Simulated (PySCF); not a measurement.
# Geometry relaxation of CH$_{7}$FSi$_{2}$

System: CH$_{7}$FSi$_{2}$.
Method: PBE0-D3(BJ)/def2-SVPD geometry optimisation, gas phase (PySCF 2.14.0).

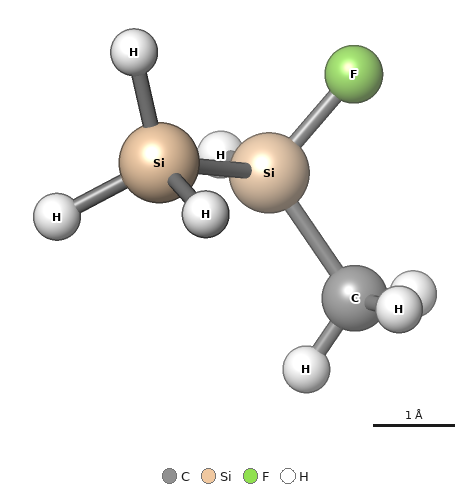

Figure 1. The structure as given in the input (ball-and-stick view, seen at an oblique angle). Bond lengths as drawn: C–H 1.09 Å, C–Si 1.90 Å, F–Si 1.63 Å, H–Si 1.46 to 1.47 Å and Si–Si 2.31 Å.

### Results in brief

| quantity | value |
| --- | --- |
| outcome | converged |
| total energy | −720.540396 hartree |
| dipole moment | 1.92 D |
| point group | C1 |
| hardware | 1 CPU thread, shared host |
| wall time | 93 s |
| peak memory | 0.59 GiB |

### Input file
```
{"job": {"xc": "PBE0", "basis": "def2-SVPD", "d3": "d3bj", "grid": 2, "kind": "geom"}, "charge": 0, "multiplicity": 1}
C      1.495628     0.246810    -0.881468
Si    -0.383409     0.340655    -0.629345
F     -0.724370     1.929088    -0.582072
Si    -1.118232    -0.608190     1.340141
H      1.807567     0.826842    -1.746245
H      2.029171     0.637358    -0.018273
H      1.824991    -0.776689    -1.033923
H     -1.058602    -0.052008    -1.867916
H     -2.364215    -0.011854     1.828275
H     -0.139304    -0.489634     2.427990
H     -1.369226    -2.042379     1.162835
```

The first line tells a small driver script what to run in PySCF; the rest is the geometry in Å.

Launched with:
```bash
OMP_NUM_THREADS=1 python <driver script> task.json out
```

### Log
```
step   0  E = -720.53498800  max force = 0.025216
step   1  E = -720.53958729  max force = 0.004993
step   2  E = -720.54000316  max force = 0.001991
step   3  E = -720.54005826  max force = 0.000604
step   4  E = -720.54008749  max force = 0.000882
step   5  E = -720.54016266  max force = 0.002513
step   6  E = -720.54023461  max force = 0.003266
step   7  E = -720.54030441  max force = 0.002634
step   8  E = -720.54036278  max force = 0.000591
step   9  E = -720.54038023  max force = 0.000546
step  10  E = -720.54038962  max force = 0.000756
step  11  E = -720.54039472  max force = 0.000451
step  12  E = -720.54039623  max force = 0.000122
optimisation converged
```

### Trajectory as extended XYZ (Å, eV, eV/Å), 13 frames, from step=0 to step=12
```
11
Properties=species:S:1:pos:R:3:forces:R:3 step=0 energy=-19606.75570
C     1.4956    0.2468   -0.8815   -0.7441  -0.1108   0.2674
Si   -0.3834    0.3407   -0.6293    1.2966   0.0675  -0.4967
F    -0.7244    1.9291   -0.5821   -0.2723   1.0086   0.2932
Si   -1.1182   -0.6082    1.3401   -0.1160  -0.2026   0.1827
H     1.8076    0.8268   -1.7463   -0.0374   0.2518  -0.4004
H     2.0292    0.6374   -0.0183    0.1568   0.1500   0.4036
H     1.8250   -0.7767   -1.0339    0.1411  -0.5159  -0.0659
H    -1.0586   -0.0520   -1.8679   -0.3462  -0.5424  -0.3309
H    -2.3642   -0.0118    1.8283   -0.4881   0.3159   0.0433
H    -0.1393   -0.4896    2.4280    0.4692   0.1422   0.2679
H    -1.3692   -2.0424    1.1628   -0.0597  -0.5642  -0.1642
11
Properties=species:S:1:pos:R:3:forces:R:3 step=1 energy=-19606.88085
C     1.4733    0.1693   -0.8690    0.0939   0.2567  -0.0575
Si   -0.3621    0.4608   -0.6679   -0.0885  -0.2238   0.0829
F    -0.6717    2.0855   -0.5678    0.1175  -0.2080  -0.0720
Si   -1.1785   -0.5447    1.2956    0.0340   0.0899  -0.0133
H     1.8416    0.7014   -1.7606    0.0286  -0.0332   0.0287
H     2.0340    0.5365    0.0038   -0.0186   0.0036  -0.0153
H     1.7081   -0.8991   -0.9938   -0.1280  -0.0080   0.0055
H    -1.0918   -0.0690   -1.8626   -0.0053   0.1441  -0.0073
H    -2.4684    0.0801    1.7141   -0.0022  -0.0200   0.0264
H    -0.1600   -0.3743    2.3783   -0.0483  -0.0068   0.0391
H    -1.3931   -2.0083    1.0736    0.0170   0.0054  -0.0171
11
Properties=species:S:1:pos:R:3:forces:R:3 step=2 energy=-19606.89217
C     1.4775    0.1779   -0.8757    0.0506   0.1024  -0.0345
Si   -0.3581    0.4437   -0.6673   -0.0284  -0.0918   0.0401
F    -0.6528    2.0664   -0.5744    0.0267  -0.0102  -0.0122
Si   -1.1803   -0.5440    1.3028    0.0235   0.0300  -0.0046
H     1.8478    0.7083   -1.7665   -0.0092  -0.0222   0.0085
H     2.0374    0.5424   -0.0021   -0.0145  -0.0130   0.0013
H     1.6977   -0.8928   -1.0017   -0.0188  -0.0257   0.0059
H    -1.0943   -0.0558   -1.8681   -0.0139   0.0412  -0.0084
H    -2.4737    0.0760    1.7177   -0.0026  -0.0075  -0.0037
H    -0.1774   -0.3766    2.4001   -0.0234   0.0047   0.0137
H    -1.3923   -2.0074    1.0788    0.0100  -0.0079  -0.0061
11
Properties=species:S:1:pos:R:3:forces:R:3 step=3 energy=-19606.89367
C     1.4799    0.1800   -0.8801    0.0053   0.0005  -0.0151
Si   -0.3560    0.4390   -0.6645    0.0046  -0.0239   0.0055
F    -0.6432    2.0623   -0.5720    0.0025   0.0311   0.0097
Si   -1.1800   -0.5437    1.3060    0.0084  -0.0025   0.0001
H     1.8478    0.7085   -1.7719   -0.0077  -0.0060  -0.0044
H     2.0405    0.5413   -0.0061   -0.0032  -0.0054   0.0048
H     1.6943   -0.8927   -1.0065    0.0077  -0.0033   0.0052
H    -1.0982   -0.0464   -1.8674   -0.0112   0.0072   0.0009
H    -2.4793    0.0699    1.7111   -0.0068  -0.0045  -0.0114
H    -0.1907   -0.3715    2.4143   -0.0088   0.0087   0.0041
H    -1.3839   -2.0086    1.0810    0.0093  -0.0020   0.0005
11
Properties=species:S:1:pos:R:3:forces:R:3 step=4 energy=-19606.89446
C     1.4812    0.1789   -0.8842   -0.0185  -0.0454  -0.0021
Si   -0.3538    0.4390   -0.6609    0.0170   0.0183  -0.0111
F    -0.6345    2.0637   -0.5645   -0.0007   0.0265   0.0171
Si   -1.1796   -0.5436    1.3079   -0.0032  -0.0132   0.0025
H     1.8461    0.7060   -1.7776   -0.0021   0.0035  -0.0063
H     2.0444    0.5371   -0.0108    0.0036   0.0034   0.0010
H     1.6918   -0.8948   -1.0110    0.0129   0.0072   0.0027
H    -1.1024   -0.0367   -1.8637   -0.0091  -0.0049   0.0047
H    -2.4874    0.0608    1.6994   -0.0076  -0.0053  -0.0122
H    -0.2038   -0.3619    2.4262   -0.0013   0.0101  -0.0002
H    -1.3706   -2.0104    1.0828    0.0089  -0.0001   0.0039
11
Properties=species:S:1:pos:R:3:forces:R:3 step=5 energy=-19606.89651
C     1.4839    0.1708   -0.8976   -0.0631  -0.1292   0.0287
Si   -0.3461    0.4447   -0.6476    0.0331   0.1123  -0.0404
F    -0.6020    2.0741   -0.5323    0.0008  -0.0086   0.0260
Si   -1.1796   -0.5427    1.3127   -0.0293  -0.0303   0.0035
H     1.8395    0.6939   -1.7962    0.0130   0.0231  -0.0066
H     2.0591    0.5191   -0.0283    0.0182   0.0245  -0.0102
H     1.6816   -0.9057   -1.0268    0.0163   0.0248  -0.0051
H    -1.1172   -0.0013   -1.8478   -0.0030  -0.0235   0.0100
H    -2.5186    0.0232    1.6540   -0.0074  -0.0090  -0.0089
H    -0.2510   -0.3219    2.4628    0.0141   0.0130  -0.0084
H    -1.3182   -2.0163    1.0910    0.0073   0.0028   0.0115
11
Properties=species:S:1:pos:R:3:forces:R:3 step=6 energy=-19606.89847
C     1.4848    0.1557   -0.9133   -0.0817  -0.1631   0.0497
Si   -0.3361    0.4574   -0.6308    0.0328   0.1680  -0.0484
F    -0.5558    2.0912   -0.4864    0.0019  -0.0464   0.0199
Si   -1.1818   -0.5404    1.3167   -0.0429  -0.0391  -0.0010
H     1.8310    0.6754   -1.8173    0.0238   0.0331  -0.0047
H     2.0783    0.4921   -0.0517    0.0264   0.0361  -0.0174
H     1.6650   -0.9234   -1.0473    0.0128   0.0309  -0.0111
H    -1.1349    0.0480   -1.8264    0.0037  -0.0277   0.0092
H    -2.5590   -0.0327    1.5927   -0.0045  -0.0111  -0.0006
H    -0.3146   -0.2642    2.5015    0.0235   0.0148  -0.0122
H    -1.2454   -2.0210    1.1060    0.0043   0.0045   0.0166
11
Properties=species:S:1:pos:R:3:forces:R:3 step=7 energy=-19606.90037
C     1.4825    0.1388   -0.9231   -0.0561  -0.1147   0.0445
Si   -0.3290    0.4726   -0.6193    0.0147   0.1355  -0.0318
F    -0.5168    2.1078   -0.4491   -0.0001  -0.0551   0.0031
Si   -1.1857   -0.5374    1.3172   -0.0341  -0.0288  -0.0062
H     1.8257    0.6574   -1.8293    0.0212   0.0239   0.0002
H     2.0923    0.4664   -0.0693    0.0203   0.0270  -0.0153
H     1.6473   -0.9416   -1.0623    0.0032   0.0209  -0.0101
H    -1.1465    0.0902   -1.8113    0.0081  -0.0147   0.0028
H    -2.5904   -0.0835    1.5448   -0.0006  -0.0098   0.0075
H    -0.3645   -0.2112    2.5218    0.0207   0.0126  -0.0090
H    -1.1837   -2.0215    1.1236    0.0027   0.0034   0.0143
11
Properties=species:S:1:pos:R:3:forces:R:3 step=8 energy=-19606.90196
C     1.4776    0.1257   -0.9224   -0.0025  -0.0126   0.0179
Si   -0.3285    0.4851   -0.6186   -0.0127   0.0289  -0.0047
F    -0.5013    2.1192   -0.4370    0.0028  -0.0304  -0.0082
Si   -1.1888   -0.5342    1.3137   -0.0091   0.0001  -0.0064
H     1.8272    0.6445   -1.8270    0.0073   0.0027   0.0027
H     2.0952    0.4500   -0.0724    0.0034   0.0033  -0.0041
H     1.6331   -0.9548   -1.0651   -0.0075   0.0003  -0.0039
H    -1.1485    0.1106   -1.8113    0.0068   0.0064  -0.0047
H    -2.6046   -0.1107    1.5307    0.0009  -0.0057   0.0100
H    -0.3779   -0.1779    2.5173    0.0067   0.0061  -0.0028
H    -1.1522   -2.0195    1.1358    0.0038   0.0009   0.0043
11
Properties=species:S:1:pos:R:3:forces:R:3 step=9 energy=-19606.90243
C     1.4739    0.1201   -0.9180    0.0191   0.0281   0.0010
Si   -0.3314    0.4894   -0.6230   -0.0186  -0.0252   0.0038
F    -0.5008    2.1227   -0.4417    0.0024  -0.0034  -0.0074
Si   -1.1896   -0.5311    1.3107    0.0023   0.0119  -0.0031
H     1.8315    0.6384   -1.8202   -0.0012  -0.0066   0.0022
H     2.0911    0.4425   -0.0669   -0.0050  -0.0084   0.0029
H     1.6246   -0.9608   -1.0615   -0.0071  -0.0073  -0.0003
H    -1.1466    0.1153   -1.8189    0.0039   0.0113  -0.0050
H    -2.6065   -0.1168    1.5366    0.0009  -0.0027   0.0067
H    -0.3717   -0.1648    2.5070   -0.0006   0.0029   0.0000
H    -1.1432   -2.0168    1.1396    0.0039  -0.0006  -0.0009
11
Properties=species:S:1:pos:R:3:forces:R:3 step=10 energy=-19606.90269
C     1.4709    0.1150   -0.9143    0.0194   0.0318  -0.0073
Si   -0.3344    0.4915   -0.6275   -0.0124  -0.0389   0.0038
F    -0.4999    2.1247   -0.4479   -0.0003   0.0142  -0.0041
Si   -1.1896   -0.5269    1.3087    0.0057   0.0111   0.0007
H     1.8361    0.6320   -1.8142   -0.0039  -0.0077   0.0012
H     2.0860    0.4337   -0.0603   -0.0067  -0.0111   0.0059
H     1.6159   -0.9666   -1.0581   -0.0030  -0.0074   0.0013
H    -1.1454    0.1202   -1.8270    0.0012   0.0073  -0.0025
H    -2.6078   -0.1216    1.5421    0.0005  -0.0002   0.0021
H    -0.3672   -0.1511    2.4991   -0.0031   0.0016   0.0008
H    -1.1333   -2.0129    1.1431    0.0026  -0.0007  -0.0019
11
Properties=species:S:1:pos:R:3:forces:R:3 step=11 energy=-19606.90282
C     1.4687    0.1102   -0.9116    0.0073   0.0145  -0.0077
Si   -0.3368    0.4921   -0.6316   -0.0010  -0.0232   0.0006
F    -0.4984    2.1260   -0.4544   -0.0023   0.0156  -0.0011
Si   -1.1891   -0.5219    1.3077    0.0042   0.0042   0.0032
H     1.8404    0.6254   -1.8097   -0.0022  -0.0034   0.0006
H     2.0809    0.4242   -0.0539   -0.0038  -0.0069   0.0045
H     1.6082   -0.9723   -1.0555    0.0008  -0.0030   0.0011
H    -1.1450    0.1242   -1.8338   -0.0010  -0.0005   0.0004
H    -2.6090   -0.1253    1.5451   -0.0003   0.0013  -0.0018
H    -0.3655   -0.1364    2.4942   -0.0024   0.0013   0.0007
H    -1.1228   -2.0081    1.1474    0.0006   0.0000  -0.0004
11
Properties=species:S:1:pos:R:3:forces:R:3 step=12 energy=-19606.90287
C     1.4682    0.1076   -0.9113   -0.0013   0.0001  -0.0037
Si   -0.3373    0.4916   -0.6332    0.0041  -0.0041  -0.0013
F    -0.4973    2.1262   -0.4579   -0.0019   0.0063  -0.0006
Si   -1.1889   -0.5187    1.3080    0.0015  -0.0003   0.0029
H     1.8424    0.6220   -1.8086    0.0003   0.0004   0.0008
H     2.0790    0.4189   -0.0516   -0.0006  -0.0021   0.0017
H     1.6054   -0.9753   -1.0552    0.0013   0.0004   0.0000
H    -1.1453    0.1246   -1.8358   -0.0015  -0.0044   0.0014
H    -2.6100   -0.1260    1.5441   -0.0007   0.0015  -0.0026
H    -0.3670   -0.1278    2.4940   -0.0009   0.0015   0.0004
H    -1.1178   -2.0052    1.1511   -0.0003   0.0007   0.0011
```

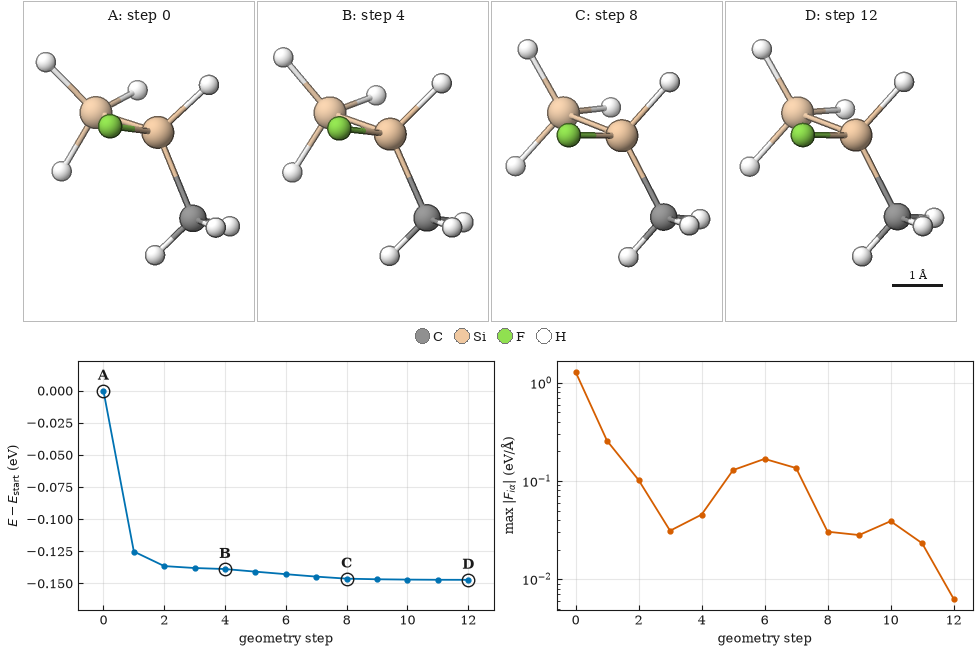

Figure 2. Frames of the relaxation (ball-and-stick view, seen at a tilt) above the curves, on which the letters mark them (steps are counted from 0).

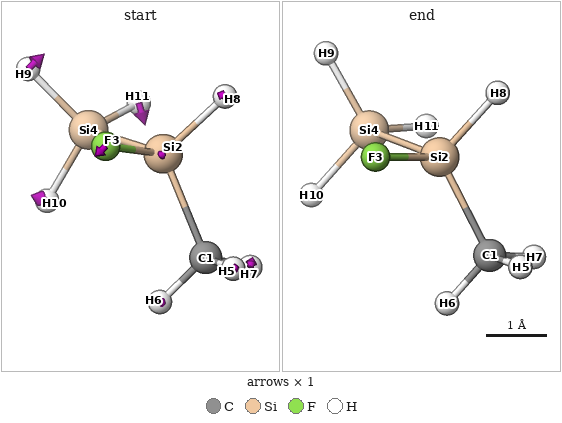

Figure 3. Before (left) and after (right) the relaxation, at one scale (ball-and-stick view, seen at a tilt). The pink arrows give the displacements, at true length. After 12 geometry steps the energy has fallen by 0.147 eV. The largest force component goes from 1.3 to 0.0063 eV/Å. The largest moves after the best rigid fit, 0.41 Å, are those of H9 and H11. Largest moves by element: H 0.41 Å, F 0.26 Å, Si 0.13 Å, C 0.07 Å. Among the contacts that change: Si2–Si4 2.306 → 2.348 Å, C1–Si2 1.898 → 1.867 Å, Si2–H8 1.464 → 1.495 Å, Si4–H11 1.467 → 1.496 Å. Among the angles that change: Si4–Si2–H8 117.7° → 111.3°, F3–Si2–H8 101.0° → 106.0°, C1–Si2–F3 105.1° → 108.2°. (Atoms are counted from 1 in the order of the input.)

Hardware: one thread of Arm Neoverse V2. The machine was shared with other jobs.
